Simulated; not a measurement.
# Molecular dynamics of SiNH₅ (part 1 of 3)

The run: molecular dynamics of SiNH₅. Method and program: RKS PBE0-D4/def2-SVP.

It belongs to a series of runs on one base structure; here: dynamics from the highest image of the converged band. Figures and captions count atoms from 1; the log counts them from 0 in places.

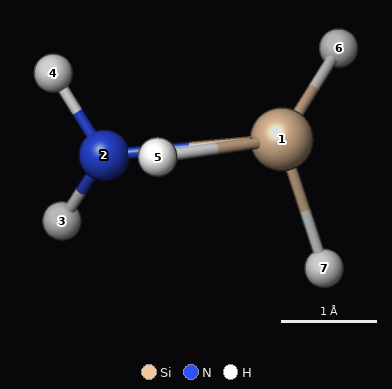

Figure 1. The starting structure (ball-and-stick view, seen on its broad side; atoms are numbered from 1 in the order of the input). Bond lengths as drawn: H–N 1.02 Å, H–Si 1.50 to 1.62 Å and N–Si 1.90 Å.

### The input
```yaml
crystal:
  periodic: [false, false, false]
  atoms:
    - { symbol: Si, position_ang: [0.280827, 0.121669, -0.223059] }
    - { symbol: "N", position_ang: [0.962101, -0.09263, 1.539137] }
    - { symbol: H, position_ang: [0.529541, -0.636945, 2.288837] }
    - { symbol: H, position_ang: [1.491577, 0.692332, 1.910827] }
    - { symbol: H, position_ang: [1.686168, -0.392015, 0.401527] }
    - { symbol: H, position_ang: [-0.60357, 1.345469, -0.275796] }
    - { symbol: H, position_ang: [-0.673045, -1.037882, -0.255474] }
basis:
  gaussian: { orbitals: def2-SVP }
hamiltonian:
  xc: pbe0
  dispersion: d4
md:
  timestep: 0.5
  n_steps: 200
  ensemble: nve
  temperature: 100.0
  initial_velocities: maxwell_boltzmann
  seed: 8557
```

Hardware: 1 thread of Intel Xeon (Granite Rapids), 32 GiB of memory available, shared host.

Launched with:
```bash
dft run input.yaml --threads 1 --pin off --max-ram 2048MiB --backend cpu --events-out ev --progress --plain --runs-dir out
```

### Output
```
Engine: dft, x86_64-unknown-linux-gnu
Functional definition: PBE0
  parameter a = 0.25
  parameter kappa = 0.804
  parameter beta = 0.06672455060314922
  exchange = (1 - a)*pbe_x(kappa = kappa, mu = beta*pi^2/3) + a*exact_x
  correlation = pbe_c(beta = beta)
608 factors; integrals over basis functions are off by at most 3.3e-4 eV
mean field evaluation 1: about -9433.1626 eV, gradient 4.6e1 eV
mean field evaluation 2: about -9421.7711 eV, gradient 7.9e1 eV
mean field evaluation 4: about -9437.5466 eV, gradient 2.7e0 eV
mean field evaluation 8: about -9437.5751 eV, gradient 8.4e-2 eV
mean field -9437.57509303 eV, -346.8244876507 hartree, gradient 2.1e-5 eV, S^2 0.000000; 0 other end points of the search recorded, 0 dependent functions left out
the calculation of the forces begins
reference -9437.57511620 eV, -346.8244885023 hartree; 13, 13 occupied and 44, 44 virtual orbitals, 608 factors
md step     0: t =     0.00 fs  T =   100.0 K  F+E_penalty+E_count = -9437.64319097 eV  E_kin = 0.064630 eV  conserved = -9437.57856097 eV  (23 SCF iters)
these checks for a lower state are left out or cut short: starts, cluster_reference, orbital_swaps, neighbouring_geometries, increment
608 factors; integrals over basis functions are off by at most 3.3e-4 eV
mean field evaluation 16: about -9437.5722 eV, gradient 5.4e-1 eV
mean field -9437.57268357 eV, -346.8243991046 hartree, gradient 2.2e-5 eV, S^2 0.000000; 0 other end points of the search recorded, 0 dependent functions left out
the calculation of the forces begins
reference -9437.57270669 eV, -346.8243999543 hartree; 13, 13 occupied and 44, 44 virtual orbitals, 608 factors
md step     1: t =     0.50 fs  T =    96.3 K  F+E_penalty+E_count = -9437.64076129 eV  E_kin = 0.062246 eV  conserved = -9437.57851552 eV  (22 SCF iters)
[... from here on the SCF iterations and repeated set-up lines of each step are left out, up to the last step ...]
md step     2: t =     1.00 fs  T =    86.7 K  F+E_penalty+E_count = -9437.63435962 eV  E_kin = 0.056008 eV  conserved = -9437.57835176 eV  (24 SCF iters)
md step     3: t =     1.50 fs  T =    75.0 K  F+E_penalty+E_count = -9437.62658435 eV  E_kin = 0.048442 eV  conserved = -9437.57814211 eV  (24 SCF iters)
md step     4: t =     2.00 fs  T =    66.1 K  F+E_penalty+E_count = -9437.62069040 eV  E_kin = 0.042692 eV  conserved = -9437.57799827 eV  (21 SCF iters)
md step     5: t =     2.50 fs  T =    63.3 K  F+E_penalty+E_count = -9437.61889166 eV  E_kin = 0.040891 eV  conserved = -9437.57800107 eV  (22 SCF iters)
md step     6: t =     3.00 fs  T =    66.5 K  F+E_penalty+E_count = -9437.62115091 eV  E_kin = 0.043009 eV  conserved = -9437.57814170 eV  (23 SCF iters)
md step     7: t =     3.50 fs  T =    72.7 K  F+E_penalty+E_count = -9437.62531044 eV  E_kin = 0.046981 eV  conserved = -9437.57832900 eV  (24 SCF iters)
md step     8: t =     4.00 fs  T =    77.4 K  F+E_penalty+E_count = -9437.62845845 eV  E_kin = 0.050003 eV  conserved = -9437.57845556 eV  (23 SCF iters)
md step     9: t =     4.50 fs  T =    77.5 K  F+E_penalty+E_count = -9437.62856918 eV  E_kin = 0.050107 eV  conserved = -9437.57846244 eV  (23 SCF iters)
md step    10: t =     5.00 fs  T =    72.9 K  F+E_penalty+E_count = -9437.62544548 eV  E_kin = 0.047088 eV  conserved = -9437.57835715 eV  (23 SCF iters)
md step    11: t =     5.50 fs  T =    65.7 K  F+E_penalty+E_count = -9437.62064718 eV  E_kin = 0.042455 eV  conserved = -9437.57819245 eV  (23 SCF iters)
md step    12: t =     6.00 fs  T =    59.8 K  F+E_penalty+E_count = -9437.61670329 eV  E_kin = 0.038671 eV  conserved = -9437.57803186 eV  (23 SCF iters)
md step    13: t =     6.50 fs  T =    59.1 K  F+E_penalty+E_count = -9437.61611934 eV  E_kin = 0.038194 eV  conserved = -9437.57792546 eV  (23 SCF iters)
md step    14: t =     7.00 fs  T =    66.0 K  F+E_penalty+E_count = -9437.62057311 eV  E_kin = 0.042674 eV  conserved = -9437.57789867 eV  (23 SCF iters)
md step    15: t =     7.50 fs  T =    81.3 K  F+E_penalty+E_count = -9437.63049857 eV  E_kin = 0.052549 eV  conserved = -9437.57794933 eV  (23 SCF iters)
md step    16: t =     8.00 fs  T =   103.8 K  F+E_penalty+E_count = -9437.64512008 eV  E_kin = 0.067072 eV  conserved = -9437.57804834 eV  (22 SCF iters)
md step    17: t =     8.50 fs  T =   131.2 K  F+E_penalty+E_count = -9437.66292842 eV  E_kin = 0.084785 eV  conserved = -9437.57814372 eV  (23 SCF iters)
md step    18: t =     9.00 fs  T =   161.5 K  F+E_penalty+E_count = -9437.68252381 eV  E_kin = 0.104355 eV  conserved = -9437.57816924 eV  (23 SCF iters)
md step    19: t =     9.50 fs  T =   194.3 K  F+E_penalty+E_count = -9437.70364482 eV  E_kin = 0.125574 eV  conserved = -9437.57807113 eV  (22 SCF iters)
md step    20: t =    10.00 fs  T =   232.3 K  F+E_penalty+E_count = -9437.72799804 eV  E_kin = 0.150161 eV  conserved = -9437.57783692 eV  (24 SCF iters)
md step    21: t =    10.50 fs  T =   281.4 K  F+E_penalty+E_count = -9437.75940596 eV  E_kin = 0.181884 eV  conserved = -9437.57752163 eV  (23 SCF iters)
md step    22: t =    11.00 fs  T =   349.2 K  F+E_penalty+E_count = -9437.80293198 eV  E_kin = 0.225698 eV  conserved = -9437.57723375 eV  (23 SCF iters)
md step    23: t =    11.50 fs  T =   442.8 K  F+E_penalty+E_count = -9437.86323102 eV  E_kin = 0.286156 eV  conserved = -9437.57707482 eV  (23 SCF iters)
md step    24: t =    12.00 fs  T =   566.2 K  F+E_penalty+E_count = -9437.94303718 eV  E_kin = 0.365964 eV  conserved = -9437.57707270 eV  (22 SCF iters, 3 dispersion substeps)
md step    25: t =    12.50 fs  T =   720.4 K  F+E_penalty+E_count = -9438.04276522 eV  E_kin = 0.465597 eV  conserved = -9437.57716849 eV  (22 SCF iters, 3 dispersion substeps)
md step    26: t =    13.00 fs  T =   903.8 K  F+E_penalty+E_count = -9438.16140616 eV  E_kin = 0.584134 eV  conserved = -9437.57727233 eV  (22 SCF iters, 3 dispersion substeps)
md step    27: t =    13.50 fs  T =  1114.9 K  F+E_penalty+E_count = -9438.29790774 eV  E_kin = 0.720571 eV  conserved = -9437.57733691 eV  (22 SCF iters, 3 dispersion substeps)
md step    28: t =    14.00 fs  T =  1353.2 K  F+E_penalty+E_count = -9438.45196460 eV  E_kin = 0.874579 eV  conserved = -9437.57738593 eV  (22 SCF iters, 3 dispersion substeps)
md step    29: t =    14.50 fs  T =  1618.8 K  F+E_penalty+E_count = -9438.62372508 eV  E_kin = 1.046228 eV  conserved = -9437.57749705 eV  (22 SCF iters, 3 dispersion substeps)
md step    30: t =    15.00 fs  T =  1910.7 K  F+E_penalty+E_count = -9438.81265937 eV  E_kin = 1.234904 eV  conserved = -9437.57775546 eV  (22 SCF iters, 3 dispersion substeps)
md step    31: t =    15.50 fs  T =  2225.0 K  F+E_penalty+E_count = -9439.01625048 eV  E_kin = 1.438038 eV  conserved = -9437.57821280 eV  (21 SCF iters, 3 dispersion substeps)
md step    32: t =    16.00 fs  T =  2553.4 K  F+E_penalty+E_count = -9439.22913349 eV  E_kin = 1.650268 eV  conserved = -9437.57886564 eV  (21 SCF iters, 3 dispersion substeps)
md step    33: t =    16.50 fs  T =  2883.1 K  F+E_penalty+E_count = -9439.44303077 eV  E_kin = 1.863374 eV  conserved = -9437.57965627 eV  (21 SCF iters, 3 dispersion substeps)
md step    34: t =    17.00 fs  T =  3198.2 K  F+E_penalty+E_count = -9439.64751164 eV  E_kin = 2.067023 eV  conserved = -9437.58048901 eV  (21 SCF iters, 3 dispersion substeps)
md step    35: t =    17.50 fs  T =  3481.6 K  F+E_penalty+E_count = -9439.83138178 eV  E_kin = 2.250133 eV  conserved = -9437.58124895 eV  (21 SCF iters, 3 dispersion substeps)
md step    36: t =    18.00 fs  T =  3717.4 K  F+E_penalty+E_count = -9439.98440751 eV  E_kin = 2.402584 eV  conserved = -9437.58182341 eV  (21 SCF iters, 3 dispersion substeps)
md step    37: t =    18.50 fs  T =  3894.3 K  F+E_penalty+E_count = -9440.09902722 eV  E_kin = 2.516902 eV  conserved = -9437.58212555 eV  (21 SCF iters, 3 dispersion substeps)
md step    38: t =    19.00 fs  T =  4006.7 K  F+E_penalty+E_count = -9440.17164093 eV  E_kin = 2.589513 eV  conserved = -9437.58212754 eV  (21 SCF iters, 3 dispersion substeps)
md step    39: t =    19.50 fs  T =  4055.6 K  F+E_penalty+E_count = -9440.20298897 eV  E_kin = 2.621106 eV  conserved = -9437.58188329 eV  (21 SCF iters, 3 dispersion substeps)
md step    40: t =    20.00 fs  T =  4047.3 K  F+E_penalty+E_count = -9440.19729163 eV  E_kin = 2.615774 eV  conserved = -9437.58151803 eV  (21 SCF iters, 3 dispersion substeps)
md step    41: t =    20.50 fs  T =  3990.7 K  F+E_penalty+E_count = -9440.16033953 eV  E_kin = 2.579170 eV  conserved = -9437.58116991 eV  (21 SCF iters, 3 dispersion substeps)
md step    42: t =    21.00 fs  T =  3893.7 K  F+E_penalty+E_count = -9440.09740466 eV  E_kin = 2.516492 eV  conserved = -9437.58091226 eV  (21 SCF iters, 3 dispersion substeps)
md step    43: t =    21.50 fs  T =  3762.0 K  F+E_penalty+E_count = -9440.01210317 eV  E_kin = 2.431382 eV  conserved = -9437.58072128 eV  (22 SCF iters, 3 dispersion substeps)
md step    44: t =    22.00 fs  T =  3599.3 K  F+E_penalty+E_count = -9439.90675298 eV  E_kin = 2.326238 eV  conserved = -9437.58051496 eV  (22 SCF iters, 3 dispersion substeps)
md step    45: t =    22.50 fs  T =  3409.3 K  F+E_penalty+E_count = -9439.78368244 eV  E_kin = 2.203458 eV  conserved = -9437.58022399 eV  (22 SCF iters, 3 dispersion substeps)
md step    46: t =    23.00 fs  T =  3197.6 K  F+E_penalty+E_count = -9439.64645520 eV  E_kin = 2.066621 eV  conserved = -9437.57983399 eV  (22 SCF iters, 3 dispersion substeps)
md step    47: t =    23.50 fs  T =  2972.2 K  F+E_penalty+E_count = -9439.50032227 eV  E_kin = 1.920930 eV  conserved = -9437.57939234 eV  (22 SCF iters, 3 dispersion substeps)
md step    48: t =    24.00 fs  T =  2742.7 K  F+E_penalty+E_count = -9439.35159126 eV  E_kin = 1.772618 eV  conserved = -9437.57897278 eV  (22 SCF iters, 3 dispersion substeps)
md step    49: t =    24.50 fs  T =  2518.6 K  F+E_penalty+E_count = -9439.20639561 eV  E_kin = 1.627759 eV  conserved = -9437.57863615 eV  (22 SCF iters, 3 dispersion substeps)
md step    50: t =    25.00 fs  T =  2307.3 K  F+E_penalty+E_count = -9439.06964919 eV  E_kin = 1.491234 eV  conserved = -9437.57841535 eV  (22 SCF iters, 3 dispersion substeps)
md step    51: t =    25.50 fs  T =  2113.9 K  F+E_penalty+E_count = -9438.94449729 eV  E_kin = 1.366184 eV  conserved = -9437.57831334 eV  (22 SCF iters, 3 dispersion substeps)
md step    52: t =    26.00 fs  T =  1940.2 K  F+E_penalty+E_count = -9438.83226607 eV  E_kin = 1.253960 eV  conserved = -9437.57830587 eV  (22 SCF iters, 3 dispersion substeps)
md step    53: t =    26.50 fs  T =  1786.3 K  F+E_penalty+E_count = -9438.73285154 eV  E_kin = 1.154504 eV  conserved = -9437.57834732 eV  (22 SCF iters, 3 dispersion substeps)
md step    54: t =    27.00 fs  T =  1651.1 K  F+E_penalty+E_count = -9438.64546561 eV  E_kin = 1.067090 eV  conserved = -9437.57837535 eV  (22 SCF iters, 3 dispersion substeps)
md step    55: t =    27.50 fs  T =  1533.8 K  F+E_penalty+E_count = -9438.56961017 eV  E_kin = 0.991280 eV  conserved = -9437.57833002 eV  (22 SCF iters, 3 dispersion substeps)
md step    56: t =    28.00 fs  T =  1435.6 K  F+E_penalty+E_count = -9438.50598266 eV  E_kin = 0.927800 eV  conserved = -9437.57818270 eV  (22 SCF iters, 3 dispersion substeps)
md step    57: t =    28.50 fs  T =  1359.9 K  F+E_penalty+E_count = -9438.45685360 eV  E_kin = 0.878887 eV  conserved = -9437.57796675 eV  (22 SCF iters, 3 dispersion substeps)
md step    58: t =    29.00 fs  T =  1311.6 K  F+E_penalty+E_count = -9438.42547490 eV  E_kin = 0.847695 eV  conserved = -9437.57778009 eV  (22 SCF iters, 3 dispersion substeps)
md step    59: t =    29.50 fs  T =  1294.8 K  F+E_penalty+E_count = -9438.41455373 eV  E_kin = 0.836819 eV  conserved = -9437.57773449 eV  (22 SCF iters, 3 dispersion substeps)
md step    60: t =    30.00 fs  T =  1310.2 K  F+E_penalty+E_count = -9438.42468758 eV  E_kin = 0.846811 eV  conserved = -9437.57787683 eV  (22 SCF iters, 3 dispersion substeps)
md step    61: t =    30.50 fs  T =  1355.1 K  F+E_penalty+E_count = -9438.45397912 eV  E_kin = 0.875808 eV  conserved = -9437.57817146 eV  (22 SCF iters, 3 dispersion substeps)
md step    62: t =    31.00 fs  T =  1423.7 K  F+E_penalty+E_count = -9438.49866296 eV  E_kin = 0.920109 eV  conserved = -9437.57855366 eV  (22 SCF iters, 3 dispersion substeps)
md step    63: t =    31.50 fs  T =  1508.2 K  F+E_penalty+E_count = -9438.55369702 eV  E_kin = 0.974725 eV  conserved = -9437.57897209 eV  (22 SCF iters, 3 dispersion substeps)
md step    64: t =    32.00 fs  T =  1599.6 K  F+E_penalty+E_count = -9438.61323206 eV  E_kin = 1.033802 eV  conserved = -9437.57943040 eV  (22 SCF iters, 3 dispersion substeps)
md step    65: t =    32.50 fs  T =  1687.8 K  F+E_penalty+E_count = -9438.67082614 eV  E_kin = 1.090850 eV  conserved = -9437.57997651 eV  (21 SCF iters, 3 dispersion substeps)
md step    66: t =    33.00 fs  T =  1761.6 K  F+E_penalty+E_count = -9438.71917867 eV  E_kin = 1.138531 eV  conserved = -9437.58064759 eV  (21 SCF iters, 3 dispersion substeps)
md step    67: t =    33.50 fs  T =  1808.0 K  F+E_penalty+E_count = -9438.74989256 eV  E_kin = 1.168516 eV  conserved = -9437.58137688 eV  (21 SCF iters, 3 dispersion substeps)
md step    68: t =    34.00 fs  T =  1814.4 K  F+E_penalty+E_count = -9438.75457511 eV  E_kin = 1.172642 eV  conserved = -9437.58193340 eV  (21 SCF iters, 3 dispersion substeps)
md step    69: t =    34.50 fs  T =  1773.7 K  F+E_penalty+E_count = -9438.72825579 eV  E_kin = 1.146317 eV  conserved = -9437.58193847 eV  (21 SCF iters, 3 dispersion substeps)
md step    70: t =    35.00 fs  T =  1692.3 K  F+E_penalty+E_count = -9438.67474869 eV  E_kin = 1.093719 eV  conserved = -9437.58102970 eV  (21 SCF iters, 3 dispersion substeps)
md step    71: t =    35.50 fs  T =  1596.9 K  F+E_penalty+E_count = -9438.61131879 eV  E_kin = 1.032108 eV  conserved = -9437.57921033 eV  (21 SCF iters, 3 dispersion substeps)
md step    72: t =    36.00 fs  T =  1532.6 K  F+E_penalty+E_count = -9438.56769850 eV  E_kin = 0.990547 eV  conserved = -9437.57715107 eV  (21 SCF iters, 3 dispersion substeps)
md step    73: t =    36.50 fs  T =  1546.7 K  F+E_penalty+E_count = -9438.57563355 eV  E_kin = 0.999627 eV  conserved = -9437.57600691 eV  (22 SCF iters, 3 dispersion substeps)
md step    74: t =    37.00 fs  T =  1664.2 K  F+E_penalty+E_count = -9438.65218095 eV  E_kin = 1.075574 eV  conserved = -9437.57660679 eV  (22 SCF iters, 3 dispersion substeps)
md step    75: t =    37.50 fs  T =  1871.4 K  F+E_penalty+E_count = -9438.78818833 eV  E_kin = 1.209474 eV  conserved = -9437.57871434 eV  (22 SCF iters, 3 dispersion substeps)
md step    76: t =    38.00 fs  T =  2120.7 K  F+E_penalty+E_count = -9438.95185306 eV  E_kin = 1.370630 eV  conserved = -9437.58122355 eV  (22 SCF iters, 3 dispersion substeps)
md step    77: t =    38.50 fs  T =  2354.1 K  F+E_penalty+E_count = -9439.10453686 eV  E_kin = 1.521478 eV  conserved = -9437.58305840 eV  (22 SCF iters, 3 dispersion substeps)
md step    78: t =    39.00 fs  T =  2526.3 K  F+E_penalty+E_count = -9439.21652943 eV  E_kin = 1.632742 eV  conserved = -9437.58378758 eV  (22 SCF iters, 3 dispersion substeps)
md step    79: t =    39.50 fs  T =  2615.5 K  F+E_penalty+E_count = -9439.27399182 eV  E_kin = 1.690424 eV  conserved = -9437.58356829 eV  (22 SCF iters, 3 dispersion substeps)
md step    80: t =    40.00 fs  T =  2622.1 K  F+E_penalty+E_count = -9439.27741501 eV  E_kin = 1.694639 eV  conserved = -9437.58277596 eV  (22 SCF iters, 3 dispersion substeps)
md step    81: t =    40.50 fs  T =  2560.3 K  F+E_penalty+E_count = -9439.23648238 eV  E_kin = 1.654719 eV  conserved = -9437.58176340 eV  (22 SCF iters, 3 dispersion substeps)
md step    82: t =    41.00 fs  T =  2451.2 K  F+E_penalty+E_count = -9439.16495874 eV  E_kin = 1.584183 eV  conserved = -9437.58077538 eV  (22 SCF iters, 3 dispersion substeps)
md step    83: t =    41.50 fs  T =  2316.2 K  F+E_penalty+E_count = -9439.07688088 eV  E_kin = 1.496928 eV  conserved = -9437.57995279 eV  (22 SCF iters, 3 dispersion substeps)
md step    84: t =    42.00 fs  T =  2173.6 K  F+E_penalty+E_count = -9438.98416518 eV  E_kin = 1.404808 eV  conserved = -9437.57935746 eV  (22 SCF iters, 3 dispersion substeps)
md step    85: t =    42.50 fs  T =  2037.0 K  F+E_penalty+E_count = -9438.89549224 eV  E_kin = 1.316501 eV  conserved = -9437.57899098 eV  (22 SCF iters, 3 dispersion substeps)
md step    86: t =    43.00 fs  T =  1914.2 K  F+E_penalty+E_count = -9438.81595080 eV  E_kin = 1.237155 eV  conserved = -9437.57879609 eV  (22 SCF iters, 3 dispersion substeps)
md step    87: t =    43.50 fs  T =  1809.4 K  F+E_penalty+E_count = -9438.74810754 eV  E_kin = 1.169419 eV  conserved = -9437.57868867 eV  (22 SCF iters, 3 dispersion substeps)
md step    88: t =    44.00 fs  T =  1725.5 K  F+E_penalty+E_count = -9438.69381668 eV  E_kin = 1.115219 eV  conserved = -9437.57859743 eV  (22 SCF iters, 3 dispersion substeps)
md step    89: t =    44.50 fs  T =  1665.7 K  F+E_penalty+E_count = -9438.65497849 eV  E_kin = 1.076528 eV  conserved = -9437.57845028 eV  (22 SCF iters, 3 dispersion substeps)
md step    90: t =    45.00 fs  T =  1634.0 K  F+E_penalty+E_count = -9438.63426436 eV  E_kin = 1.056062 eV  conserved = -9437.57820286 eV  (22 SCF iters, 3 dispersion substeps)
md step    91: t =    45.50 fs  T =  1636.8 K  F+E_penalty+E_count = -9438.63574750 eV  E_kin = 1.057883 eV  conserved = -9437.57786495 eV  (25 SCF iters, 3 dispersion substeps)
md step    92: t =    46.00 fs  T =  1682.2 K  F+E_penalty+E_count = -9438.66474916 eV  E_kin = 1.087233 eV  conserved = -9437.57751601 eV  (25 SCF iters, 3 dispersion substeps)
md step    93: t =    46.50 fs  T =  1778.3 K  F+E_penalty+E_count = -9438.72661471 eV  E_kin = 1.149321 eV  conserved = -9437.57729341 eV  (25 SCF iters, 3 dispersion substeps)
md step    94: t =    47.00 fs  T =  1929.8 K  F+E_penalty+E_count = -9438.82460707 eV  E_kin = 1.247261 eV  conserved = -9437.57734644 eV  (25 SCF iters, 3 dispersion substeps)
md step    95: t =    47.50 fs  T =  2135.0 K  F+E_penalty+E_count = -9438.95762281 eV  E_kin = 1.379857 eV  conserved = -9437.57776613 eV  (22 SCF iters, 3 dispersion substeps)
md step    96: t =    48.00 fs  T =  2383.4 K  F+E_penalty+E_count = -9439.11893229 eV  E_kin = 1.540407 eV  conserved = -9437.57852560 eV  (22 SCF iters, 3 dispersion substeps)
md step    97: t =    48.50 fs  T =  2657.8 K  F+E_penalty+E_count = -9439.29719616 eV  E_kin = 1.717705 eV  conserved = -9437.57949138 eV  (22 SCF iters, 3 dispersion substeps)
md step    98: t =    49.00 fs  T =  2937.0 K  F+E_penalty+E_count = -9439.47874571 eV  E_kin = 1.898203 eV  conserved = -9437.58054243 eV  (21 SCF iters, 3 dispersion substeps)
md step    99: t =    49.50 fs  T =  3197.9 K  F+E_penalty+E_count = -9439.64842679 eV  E_kin = 2.066813 eV  conserved = -9437.58161360 eV  (22 SCF iters, 3 dispersion substeps)
md step   100: t =    50.00 fs  T =  3415.6 K  F+E_penalty+E_count = -9439.79017799 eV  E_kin = 2.207486 eV  conserved = -9437.58269186 eV  (22 SCF iters, 3 dispersion substeps)
md step   101: t =    50.50 fs  T =  3565.2 K  F+E_penalty+E_count = -9439.88799338 eV  E_kin = 2.304212 eV  conserved = -9437.58378169 eV  (22 SCF iters, 3 dispersion substeps)
md step   102: t =    51.00 fs  T =  3623.3 K  F+E_penalty+E_count = -9439.92657010 eV  E_kin = 2.341769 eV  conserved = -9437.58480073 eV  (22 SCF iters, 3 dispersion substeps)
md step   103: t =    51.50 fs  T =  3570.2 K  F+E_penalty+E_count = -9439.89288027 eV  E_kin = 2.307434 eV  conserved = -9437.58544643 eV  (22 SCF iters, 3 dispersion substeps)
```

Time and hardware: the PBE0-D4/def2-SVP dynamics run behind this (7 atoms in its input) took 2.1 min of wall time on one thread of Intel Xeon 6975P-C (Granite Rapids). The machine was shared with other jobs. The program was a development build.
